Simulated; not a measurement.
# LuBW3: one candidate of a structure search, part 2 of 3

The task: take a trial cell of LuBW3 to zero force and stress.

DFT PBE, scalar-relativistic, plane waves, PAW.

**3. Coarse relaxation**

Contents of input.yaml:

```yaml
crystal:
  lattice:
    - [4.05863339, 0.0, 0.0]
    - [0.0, 4.18955704, 0.0]
    - [0.0, 0.0, 4.41055614]
  atoms:
    - { symbol: Lu, position: [0.5, 0.5, 0.5] }
    - { symbol: B, position: [0.0, 0.0, 0.0] }
    - { symbol: W, position: [0.0, 0.5, 0.5] }
    - { symbol: W, position: [0.5, 0.5, 0.0] }
    - { symbol: W, position: [0.5, 0.0, 0.5] }
basis:
  ecutwfc: 420
kpoints:
  mp_grid: { grid: [4, 4, 4] }
hamiltonian:
  xc: pbe
scf:
  occupations: { method: gaussian, width: 0.1 }
  lower_state_search: "off"
output:
  forces: true
  stress: true
  eigenvalues: true
relax:
  adjacent_minimum: "off"
  f_tol: 0.04
  max_steps: 70
  cell: { stress_tol: 0.4 }
```

The run is started by

```
$ dft run input.yaml --threads 1 --pin off --max-ram 2560MiB --backend cpu --events-out ev --progress --plain --runs-dir out
```

What it wrote:

```text
Warning: RAYON_NUM_THREADS=1 ignored (pool sized by the plan → 1); use --threads N
Engine: dft, aarch64-unknown-linux-gnu
Pseudopotentials: kind: paw
Pseudopotential: Lu, paw, valence charge 25, recommended cutoff 420 eV (normal), Lu.paw
Pseudopotential: B, paw, valence charge 3, recommended cutoff 420 eV (normal), B.paw
Pseudopotential: W, paw, valence charge 14, recommended cutoff 420 eV (normal), W.paw
Functional definition: PBE
  parameter kappa = 0.804
  parameter beta = 0.06672455060314922
  exchange = pbe_x(kappa = kappa, mu = beta*pi^2/3)
  correlation = pbe_c(beta = beta)
Crystal: 5 atoms, lattice volume = 74.997 Å³
Basis set: ecut = 420 eV, 1449 PW (Γ), exchange–correlation on 60×60×60 points (8 copies of the dense FFT grid, shifted against one another)
Bands: 42, of which v1, the nominal top of the filled ones, is band 35 counted from 1 (34 counted from 0)
Symmetry: 8 space group operations
Space group: Pmmm (ITA 47), of the structure as read, at distance tolerance 4.2e-5 Å
k-points: 27 of 64
Non-local potential: Lu, projectors of the file, l = 0: 3, l = 1: 2, l = 2: 2, l = 3: 3
Non-local potential: B, projectors of the file, l = 0: 2, l = 1: 2, l = 2: 1
Non-local potential: W, projectors of the file, l = 0: 3, l = 1: 2, l = 2: 2, l = 3: 1
PAW form: soft (Blöchl's): semilocal exchange-correlation on the pseudo side does not see the compensation charge
PAW one-centre angular grid: Lu, 590 points (default); XC on 64 Gauss nodes
PAW one-centre angular grid: B, 110 points (default); XC on 64 Gauss nodes
PAW one-centre angular grid: W, 590 points (default); XC on 64 Gauss nodes
Initial density: superposition of atomic densities (neutral atoms: chi_scale 0, normalization atom), corrected by the library's trained network
Initial wavefunctions: pseudopotential atomic-orbital guess
Functional: x = pbe(κ = 0.804, μ = 0.2195149727645171), c = pbe(β = 0.06672455060314922)
SCF iter   1: F=—  HF=-46017.663785 eV  |F-HF|=—  |Δ(HF+E_count)|=         —  Δρ=3.07e-2  dr2=9.45e-1  ethr=1.77e-3  ⟨swp⟩=7.0  Hψ=6156  notcnv=0
preconditioner: auto → Kerker (q_TF=auto, 2.697 Å⁻¹)  [metal: Δε(μ)=0.005 eV  Ē_g=8.705 eV  σ=0.100 eV  W_gap=0.03  n_scr=26 (ndim 8)  ℏωp=28.3 eV  f_vac=0.000  D(μ)=6.48/eV (n_scr^D=80)]
SCF iter   2: F=—  HF=-46017.524412 eV  |F-HF|=—  |Δ(HF+E_count)|=   1.39e-1  Δρ=1.75e-2  dr2=3.26e-1  ethr=1.35e-3  ⟨swp⟩=2.0  Hψ=1428  notcnv=0  defer=23
SCF iter   3: F=—  HF=-46017.462432 eV  |F-HF|=—  |Δ(HF+E_count)|=   6.20e-2  Δρ=5.83e-3  dr2=3.45e-2  ethr=4.65e-4  ⟨swp⟩=3.1  Hψ=2025  notcnv=0  defer=27
SCF iter   4: F=—  HF=-46017.451595 eV  |F-HF|=—  |Δ(HF+E_count)|=   1.08e-2  Δρ=2.41e-3  dr2=5.11e-3  ethr=4.93e-5  ⟨swp⟩=2.1  Hψ=2392  notcnv=0  defer=37
SCF iter   5: F=—  HF=-46017.450515 eV  |F-HF|=—  |Δ(HF+E_count)|=   1.08e-3  Δρ=8.89e-4  dr2=5.87e-4  ethr=7.30e-6  ⟨swp⟩=2.0  Hψ=1695  notcnv=0  defer=37
SCF iter   6: F=—  HF=-46017.450423 eV  |F-HF|=—  |Δ(HF+E_count)|=   9.24e-5  Δρ=1.64e-4  dr2=2.15e-5  ethr=8.39e-7  ⟨swp⟩=2.0  Hψ=1979  notcnv=0  defer=37
SCF iter   7: F=—  HF=-46017.450444 eV  |F-HF|=—  |Δ(HF+E_count)|=   2.15e-5  Δρ=5.63e-5  dr2=1.76e-6  ethr=3.08e-8  ⟨swp⟩=2.8  Hψ=2217  notcnv=0  defer=37
SCF iter   8: F=—  HF=-46017.450444 eV  |F-HF|=—  |Δ(HF+E_count)|=   5.00e-7  Δρ=1.99e-5  dr2=2.95e-7  ethr=2.52e-9  ⟨swp⟩=3.0  Hψ=2410  notcnv=0  defer=37
SCF iter   9: F=-46017.450444 eV  HF=-46017.450444 eV  |F-HF|=2.79e-8  |Δ(HF+E_count)|=   9.28e-8  Δρ=4.58e-6  dr2=1.12e-8  ethr=1.43e-10  ⟨swp⟩=13.4  Hψ=7249  notcnv=0
SCF 1 converged in 9 iterations: F = -46017.450444 eV  dr2 = 1.12e-8
relax step   1: F+E_penalty+E_count = -46017.45044373 eV  Δ(F+E_penalty+E_count) = +0.000e0 eV  max|allowed force component| = 4.039e-29 eV/Å  Δτ_max = 0.0000 Å  P = +85.771 GPa  Ω = 74.997 Å³  (9 SCF iters, dr2 threshold 1.00e-7 eV, accepted)
Crystal: 5 atoms, lattice volume = 83.193 Å³
Basis set: ecut = 420 eV, 1627 PW (Γ), exchange–correlation on 60×60×60 points (8 copies of the dense FFT grid, shifted against one another)
Initial density: handed on by an earlier stage of this run
Initial wavefunctions: those handed on with the density
iter 1 solved again at ethr=1.52e-3 eV; its pass at ethr=3.10e-3 eV (dr2=1.06e0 eV) is discarded
SCF iter   1: F=—  HF=-46021.348666 eV  |F-HF|=—  |Δ(HF+E_count)|=         —  Δρ=1.90e-2  dr2=1.07e0  ethr=1.52e-3  ⟨swp⟩=1.3  Hψ=8368  notcnv=0
preconditioner: auto → Kerker (q_TF=auto, 2.651 Å⁻¹)  [metal: Δε(μ)=0.027 eV  Ē_g=8.063 eV  σ=0.100 eV  W_gap=0.15  n_scr=26 (ndim 8)  ℏωp=27.0 eV  f_vac=0.000  D(μ)=2.98/eV (n_scr^D=26)]
SCF iter   2: F=—  HF=-46021.238358 eV  |F-HF|=—  |Δ(HF+E_count)|=   1.10e-1  Δρ=1.09e-2  dr2=3.56e-1  ethr=1.52e-3  ⟨swp⟩=2.9  Hψ=1520  notcnv=0
SCF iter   3: F=—  HF=-46021.208033 eV  |F-HF|=—  |Δ(HF+E_count)|=   3.03e-2  Δρ=7.29e-3  dr2=3.62e-2  ethr=5.09e-4  ⟨swp⟩=3.1  Hψ=2969  notcnv=0  defer=42
SCF iter   4: F=—  HF=-46021.182281 eV  |F-HF|=—  |Δ(HF+E_count)|=   2.58e-2  Δρ=2.22e-3  dr2=5.88e-3  ethr=5.17e-5  ⟨swp⟩=3.0  Hψ=2791  notcnv=0  defer=42
SCF iter   5: F=—  HF=-46021.182587 eV  |F-HF|=—  |Δ(HF+E_count)|=   3.06e-4  Δρ=8.92e-4  dr2=2.16e-3  ethr=8.40e-6  ⟨swp⟩=2.9  Hψ=2358  notcnv=0  defer=33
SCF iter   6: F=—  HF=-46021.182099 eV  |F-HF|=—  |Δ(HF+E_count)|=   4.87e-4  Δρ=2.21e-4  dr2=7.34e-5  ethr=3.08e-6  ⟨swp⟩=2.8  Hψ=1992  notcnv=0  defer=33
SCF iter   7: F=—  HF=-46021.182152 eV  |F-HF|=—  |Δ(HF+E_count)|=   5.29e-5  Δρ=1.07e-4  dr2=2.36e-5  ethr=1.05e-7  ⟨swp⟩=3.3  Hψ=2692  notcnv=0  defer=33
SCF iter   8: F=—  HF=-46021.182140 eV  |F-HF|=—  |Δ(HF+E_count)|=   1.26e-5  Δρ=4.08e-5  dr2=3.08e-6  ethr=3.38e-8  ⟨swp⟩=3.0  Hψ=2312  notcnv=0  defer=33
SCF iter   9: F=-46021.182139 eV  HF=-46021.182139 eV  |F-HF|=2.79e-8  |Δ(HF+E_count)|=   5.60e-7  Δρ=6.96e-6  dr2=4.37e-8  ethr=7.14e-10  ⟨swp⟩=14.7  Hψ=7977  notcnv=0
the search or the solves at the SCF's close seem to have found levels that the self-consistency loop had missed (the run counts 1). By its estimate they hold under 1e-12 electrons; where the run keeps them, the occupations were computed again with them
SCF 2 converged in 9 iterations: F = -46021.182139 eV  dr2 = 4.37e-8
relax step   2: F+E_penalty+E_count = -46021.18213920 eV  Δ(F+E_penalty+E_count) = -3.732e0 eV  max|allowed force component| = 1.010e-28 eV/Å  Δτ_max = 0.0000 Å  P = +47.916 GPa  Ω = 83.193 Å³  energy of the carried Pulay correction = -1.560e-2 eV  (9 SCF iters, dr2 threshold 5.00e-7 eV, accepted)
Crystal: 5 atoms, lattice volume = 92.098 Å³
Basis set: ecut = 420 eV, 1807 PW (Γ), exchange–correlation on 60×60×60 points (8 copies of the dense FFT grid, shifted against one another)
iter 1 solved again at ethr=1.80e-3 eV; its pass at ethr=3.10e-3 eV (dr2=1.26e0 eV) is discarded
SCF iter   1: F=—  HF=-46023.433261 eV  |F-HF|=—  |Δ(HF+E_count)|=         —  Δρ=1.95e-2  dr2=1.26e0  ethr=1.80e-3  ⟨swp⟩=1.6  Hψ=8356  notcnv=0
preconditioner: auto → Kerker (q_TF=auto, 2.606 Å⁻¹)  [metal: Δε(μ)=0.011 eV  Ē_g=4.441 eV  σ=0.100 eV  W_gap=0.06  n_scr=26 (ndim 8)  ℏωp=23.9 eV  f_vac=0.000  D(μ)=3.35/eV (n_scr^D=26)]
SCF iter   2: F=—  HF=-46023.283958 eV  |F-HF|=—  |Δ(HF+E_count)|=   1.49e-1  Δρ=1.16e-2  dr2=4.70e-1  ethr=1.80e-3  ⟨swp⟩=2.7  Hψ=1632  notcnv=0  defer=2
SCF iter   3: F=—  HF=-46023.226442 eV  |F-HF|=—  |Δ(HF+E_count)|=   5.75e-2  Δρ=5.97e-3  dr2=2.10e-2  ethr=6.72e-4  ⟨swp⟩=3.3  Hψ=2905  notcnv=0  defer=33
SCF iter   4: F=—  HF=-46023.206596 eV  |F-HF|=—  |Δ(HF+E_count)|=   1.98e-2  Δρ=2.31e-3  dr2=6.22e-3  ethr=3.01e-5  ⟨swp⟩=3.0  Hψ=2884  notcnv=0  defer=33
SCF iter   5: F=—  HF=-46023.206670 eV  |F-HF|=—  |Δ(HF+E_count)|=   7.47e-5  Δρ=8.52e-4  dr2=2.05e-3  ethr=8.88e-6  ⟨swp⟩=2.8  Hψ=2713  notcnv=0  defer=32
SCF iter   6: F=—  HF=-46023.206096 eV  |F-HF|=—  |Δ(HF+E_count)|=   5.75e-4  Δρ=2.83e-4  dr2=1.81e-4  ethr=2.93e-6  ⟨swp⟩=3.0  Hψ=2034  notcnv=0  defer=32
SCF iter   7: F=—  HF=-46023.206198 eV  |F-HF|=—  |Δ(HF+E_count)|=   1.02e-4  Δρ=1.28e-4  dr2=3.45e-5  ethr=2.59e-7  ⟨swp⟩=3.0  Hψ=2426  notcnv=0  defer=32
SCF iter   8: F=—  HF=-46023.206182 eV  |F-HF|=—  |Δ(HF+E_count)|=   1.61e-5  Δρ=4.65e-5  dr2=4.46e-6  ethr=4.93e-8  ⟨swp⟩=3.0  Hψ=2655  notcnv=0  defer=32
SCF iter   9: F=-46023.206181 eV  HF=-46023.206181 eV  |F-HF|=1.17e-7  |Δ(HF+E_count)|=   7.27e-7  Δρ=1.48e-5  dr2=2.14e-7  ethr=7.14e-10  ⟨swp⟩=11.9  Hψ=9177  notcnv=0
the search or the solves at the SCF's close seem to have found levels that the self-consistency loop had missed (the run counts 1). By its estimate they hold under 1e-12 electrons; where the run keeps them, the occupations were computed again with them
SCF 3 converged in 9 iterations: F = -46023.206181 eV  dr2 = 2.14e-7
relax step   3: F+E_penalty+E_count = -46023.20618091 eV  Δ(F+E_penalty+E_count) = -2.024e0 eV  max|allowed force component| = 1.010e-29 eV/Å  Δτ_max = 0.0000 Å  P = +21.415 GPa  Ω = 92.098 Å³  energy of the carried Pulay correction = -3.085e-2 eV  (9 SCF iters, dr2 threshold 5.00e-7 eV, accepted)
[... 15 lines left out ...]
relax step   4: F+E_penalty+E_count = -46023.94526944 eV  Δ(F+E_penalty+E_count) = -7.391e-1 eV  max|allowed force component| = 7.589e-29 eV/Å  Δτ_max = 0.0000 Å  P = +6.022 GPa  Ω = 100.758 Å³  energy of the carried Pulay correction = -4.415e-2 eV  (9 SCF iters, dr2 threshold 5.00e-7 eV, accepted)
[... 14 lines left out ...]
relax step   5: F+E_penalty+E_count = -46024.03921240 eV  Δ(F+E_penalty+E_count) = -9.394e-2 eV  max|allowed force component| = 8.583e-29 eV/Å  Δτ_max = 0.0000 Å  P = -0.331 GPa  Ω = 106.335 Å³  energy of the carried Pulay correction = -5.219e-2 eV  (9 SCF iters, dr2 threshold 5.00e-7 eV, accepted)
[... 10 lines left out ...]
relax step   6: F+E_penalty+E_count = -46024.04024399 eV  Δ(F+E_penalty+E_count) = -1.032e-3 eV  max|allowed force component| = 9.466e-30 eV/Å  Δτ_max = 0.0000 Å  P = +0.009 GPa  Ω = 105.987 Å³  energy of the carried Pulay correction = -5.168e-2 eV  (6 SCF iters, dr2 threshold 5.00e-7 eV, accepted)
[... 13 lines left out ...]
relax step   7: F+E_penalty+E_count = -46024.10339965 eV  Δ(F+E_penalty+E_count) = -6.316e-2 eV  max|allowed force component| = 2.343e-29 eV/Å  Δτ_max = 0.0000 Å  P = +0.560 GPa  Ω = 105.987 Å³  stress off target by 8.94e-1 GPa  SCF on the basis re-selected at this cell (its energy is not comparable with the rows above)  (8 SCF iters)
[... 11 lines left out ...]
relax step   8: F+E_penalty+E_count = -46024.10451299 eV  Δ(F+E_penalty+E_count) = -1.113e-3 eV  max|allowed force component| = 3.408e-29 eV/Å  Δτ_max = 0.0000 Å  P = +0.050 GPa  Ω = 106.568 Å³  energy of the carried Pulay correction = -2.450e-4 eV  (6 SCF iters, dr2 threshold 5.00e-7 eV, accepted)
iter 1 solved again at ethr=7.41e-8 eV; its pass at ethr=3.10e-3 eV (dr2=5.19e-5 eV) is discarded
SCF iter   1: F=—  HF=-46024.104776 eV  |F-HF|=—  |Δ(HF+E_count)|=         —  Δρ=8.07e-5  dr2=3.33e-7  ethr=7.41e-8  ⟨swp⟩=4.1  Hψ=9772  notcnv=0
preconditioner: auto → Kerker (q_TF=auto, 2.544 Å⁻¹)  [metal: Δε(μ)=0.061 eV  Ē_g=4.044 eV  σ=0.100 eV  W_gap=0.33  n_scr=26 (ndim 8)  ℏωp=22.2 eV  f_vac=0.000  D(μ)=4.64/eV (n_scr^D=32)]
SCF iter   2: F=—  HF=-46024.104762 eV  |F-HF|=—  |Δ(HF+E_count)|=   1.36e-5  Δρ=4.18e-5  dr2=1.85e-7  ethr=4.76e-10  ⟨swp⟩=2.9  Hψ=2639  notcnv=0
SCF iter   3: F=—  HF=-46024.104771 eV  |F-HF|=—  |Δ(HF+E_count)|=   8.81e-6  Δρ=9.75e-6  dr2=3.76e-8  ethr=2.65e-10  ⟨swp⟩=2.1  Hψ=1738  notcnv=0
SCF iter   4: F=—  HF=-46024.104771 eV  |F-HF|=—  |Δ(HF+E_count)|=   3.41e-7  Δρ=4.36e-6  dr2=8.92e-9  ethr=5.38e-11  ⟨swp⟩=2.7  Hψ=2201  notcnv=0
iter 5 did not close the SCF: its close was put off for the readings that it lacked (scf_convergence_deferred on its scf_iter line)
SCF iter   5: F=-46024.104771 eV  HF=-46024.104771 eV  |F-HF|=7.71e-10  |Δ(HF+E_count)|=   7.81e-8  Δρ=1.14e-6  dr2=1.83e-9  ethr=1.27e-11  ⟨swp⟩=2.5  Hψ=1948  notcnv=0
SCF iter   6: F=-46024.104771 eV  HF=-46024.104771 eV  |F-HF|=1.02e-10  |Δ(HF+E_count)|=   1.74e-9  Δρ=3.62e-7  dr2=2.91e-10  ethr=2.62e-12  ⟨swp⟩=4.7  Hψ=6050  notcnv=0
SCF 9 converged in 6 iterations: F = -46024.104771 eV  dr2 = 2.91e-10
relax step   9: F+E_penalty+E_count = -46024.10477130 eV  Δ(F+E_penalty+E_count) = -2.583e-4 eV  max|allowed force component| = 1.448e-29 eV/Å  Δτ_max = 0.0000 Å  P = +0.049 GPa  Ω = 106.568 Å³  stress off target by 8.44e-2 GPa  SCF on the basis re-selected at this cell (its energy is not comparable with the rows above)  (6 SCF iters)
basis re-selected at this cell: Δ(F+E_penalty+E_count) = -2.583e-4 eV, ΔP = -0.001 GPa vs the last step (what re-selecting the basis moved, of the pressure what is left beyond the Pulay correction that the steps carried, after the strain that the cell walked since its last selection, with what the two solves' SCF thresholds leave and, on support functions, any second-order correction that the steps lacked; it is no measure of the basis error at this ecutwfc). This SCF's stress stands 8.44e-2 GPa from its target on what of the cell is left free (relax.cell.stress_tol is 4.00e-1 GPa) and its largest allowed force component is 1.45e-29 eV/Å (relax.f_tol is 4.00e-2 eV/Å): within both
SCF converged after 6 iterations
Free energy (F): -46024.104771 eV
Harris-Foulkes:  -46024.104771 eV  (|F-HF|=1.02e-10)
Internal energy: -46024.081548 eV  (E = F + TS)
E sigma→0 (E₀):  -46024.093160 eV
Entropy (-TS):   -0.023223 eV (-4.645 meV/atom)
Fermi energy:    13.174366 eV
--- Per-component energies (eV) ---
  E_band       = -593.854545
  E_kinetic    = 1816.205405
  E_local      = -12499.274104  (includes V_loc(G=0)·N_el)
  E_nonlocal   = 599.502375
  E_hartree    = 5265.475929
  E_xc         = -1043.619853
  E_vxc        = -1003.377239  (∫ρ·V_xc dr)
  E_paw        = -33145.239904  (= ΣΔE_a)
  E_vpaw       = -37.863809  (= ΣTr[D̂ρ^β])
  E_aug_tail   = -0.000134  (compensation charges beyond the density's cutoff)
  E_ewald      = -7017.131263
  E_smearing   = -0.023223  (= −TS)
  E_closure    = -0.000000  (closes the sum)
  Σ components = -46024.104771   (vs F -46024.104771, Δ=0.00e0)
--- Forces (eV/Å), atoms counted from 1 ---
  atom   1  Lu    -0.00000000     0.00000000     0.00000000
  atom   2  B      0.00000000     0.00000000     0.00000000
  atom   3  W     -0.00000000     0.00000000     0.00000000
  atom   4  W     -0.00000000     0.00000000     0.00000000
  atom   5  W      0.00000000     0.00000000     0.00000000
  max |Σ_I F_I| component: 1.60e-29 eV/Å
--- Stress (GPa, compression-positive) ---
        0.084381      -0.000000      -0.000000
       -0.000000       0.047670      -0.000000
       -0.000000      -0.000000       0.014221
  P = ⅓ Tr σ = 0.0488 GPa (0.488 kbar)
--- Band table (eV; the first three rows and the last of 27) ---
  k-point 0: bands = ["-61.1172", "-61.1023", "-61.1017", "-41.4839", "-25.6052", "-25.6050", "-25.6049", "-25.3447", "-25.3445", "-25.3444", "-25.3241", "-25.3240", "-25.3239", "-12.1828", "-12.1826", "-12.1823", "5.8763", "9.0225", "9.0231", "9.0237", "9.2765", "9.2766", "9.2766", "9.2846", "9.2846", "9.2846", "9.3244", "9.5883", "10.0093", "10.0098", "11.2832", "11.2835", "13.1331", "13.1340", "13.1348", "13.2089", "13.5685", "13.5689", "13.5694", "15.2856", "15.2864", "15.2871"]
  k-point 1: bands = ["-61.1152", "-61.1041", "-61.1017", "-41.4932", "-25.5949", "-25.5948", "-25.5033", "-25.3488", "-25.3488", "-25.3449", "-25.3297", "-25.3295", "-25.3292", "-12.4880", "-12.1922", "-12.1920", "6.3418", "9.0196", "9.0916", "9.1009", "9.1011", "9.2704", "9.2738", "9.2803", "9.2803", "9.3190", "9.5881", "9.5886", "10.1768", "10.8035", "11.3651", "11.5980", "12.5345", "12.5346", "12.8745", "13.3811", "13.9146", "13.9147", "13.9526", "14.6914", "15.1280", "15.1282"]
  k-point 2: bands = ["-61.1119", "-61.1072", "-61.1017", "-41.5024", "-25.5838", "-25.5837", "-25.3719", "-25.3619", "-25.3561", "-25.3560", "-25.3454", "-25.3332", "-25.3328", "-12.7860", "-12.2019", "-12.2016", "7.2215", "8.0226", "9.1276", "9.1278", "9.1288", "9.1705", "9.2606", "9.2812", "9.2812", "9.3078", "10.0342", "10.0345", "10.3114", "10.8402", "12.2880", "12.3888", "12.6277", "12.6280", "12.8846", "12.8855", "13.1253", "13.1954", "13.6344", "14.8693", "15.2894", "15.8532"]
  k-point 26: bands = ["-61.1072", "-61.1067", "-61.1062", "-41.5397", "-25.4186", "-25.4184", "-25.4182", "-25.3650", "-25.3647", "-25.3546", "-25.2945", "-25.2942", "-25.2939", "-12.8289", "-12.8282", "-12.8275", "7.5638", "8.9457", "8.9460", "8.9463", "9.0818", "9.0818", "9.0819", "9.3399", "10.6288", "10.6290", "10.6292", "11.4497", "11.4498", "11.4499", "12.3983", "12.3990", "12.3997", "13.5015", "14.0463", "14.1723", "14.1735", "14.3872", "14.3887", "14.3904", "15.1467", "15.1472"]
--- Relaxed structure (7 steps of the walk, 7 accepted, 2 SCFs on fresh bases) ---
  F+E_penalty+E_count = -46024.10477130 eV   max|allowed force component| = 1.448e-29 eV/Å   (the final SCF, on the basis selected at the relaxed cell)
  cell:  # Å, volume = 106.5684 Å³
    - [4.740441804530172, -2.1315935034180718e-33, 1.0143170308893943e-32]
    - [-2.2003545801074308e-33, 4.741087296360288, 4.8075916481808846e-17]
    - [1.1022681229397237e-32, 5.061192068767468e-17, 4.741675975672241]
  atoms:
    - { symbol: Lu, position: [0.5, 0.5, 0.5000000000000001] }
    - { symbol: B, position: [1.6219174613858903e-37, 6.307376353678913e-36, -1.8546030753437107e-68] }
    - { symbol: W, position: [1.1793656969220141e-35, 0.5, 0.5000000000000001] }
    - { symbol: W, position: [0.5, 0.5, -7.703719777548943e-34] }
    - { symbol: W, position: [0.5, 7.703719777548943e-34, 0.5000000000000001] }
```

It took 67 s on 1 thread of Arm Neoverse V2, shared host; peak memory 0.43 GiB.

Step by step:

| step | energy from step 1 (eV/cell) | largest force component (eV/Å) | pressure (GPa) | volume (Å³) |
| --- | --- | --- | --- | --- |
| 1 | 0.0000 | 0.0000 | 85.77 | 75.00 |
| 2 | -3.7317 | 0.0000 | 47.92 | 83.19 |
| 3 | -5.7557 | 0.0000 | 21.42 | 92.10 |
| 4 | -6.4948 | 0.0000 | 6.02 | 100.76 |
| 5 | -6.5888 | 0.0000 | -0.33 | 106.34 |
| 6 | -6.5898 | 0.0000 | 0.01 | 105.99 |
| 7 | -6.6530 | 0.0000 | 0.56 | 105.99 |
| 8 | -6.6541 | 0.0000 | 0.05 | 106.57 |
| 9 | -6.6543 | 0.0000 | 0.05 | 106.57 |

Step 1 is the start. Steps 7, 9 each repeat the geometry before them on a plane-wave basis chosen anew, so the energy can jump there without any move.

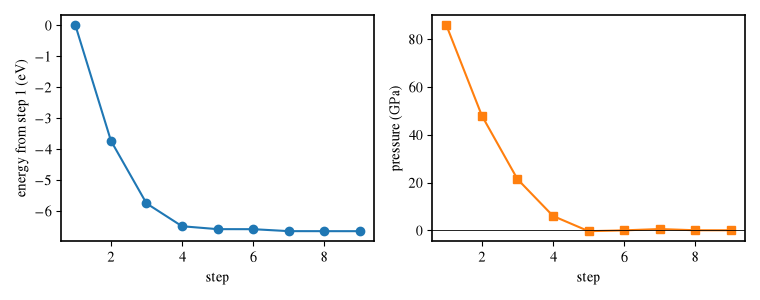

Energy and pressure along the relaxation.

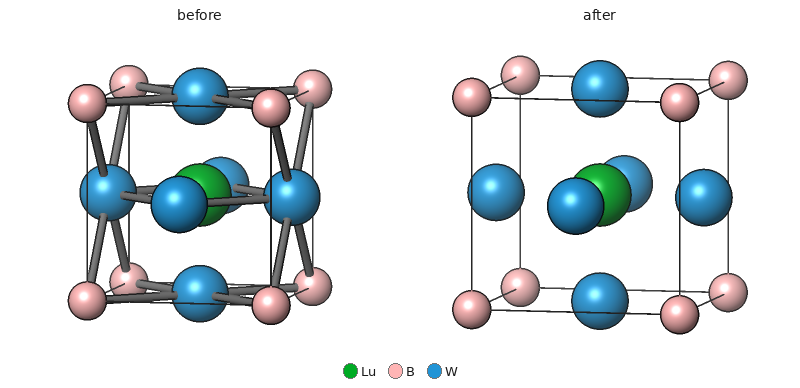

The structure before (left) and after (right) the relaxation, drawn at the same scale.

|  | before | after | change |
| --- | --- | --- | --- |
| a (Å) | 4.059 | 4.740 | +16.8 % |
| b (Å) | 4.190 | 4.741 | +13.2 % |
| c (Å) | 4.411 | 4.742 | +7.5 % |
| volume (Å³/atom) | 15.00 | 21.31 | +42.1 % |
| shortest distance (Å) | 2.029 | 2.370 | +16.8 % |
| space group (0.01 Å) | Pmmm | Pm-3m | changed |

(Part 2 of 3 ends here.)
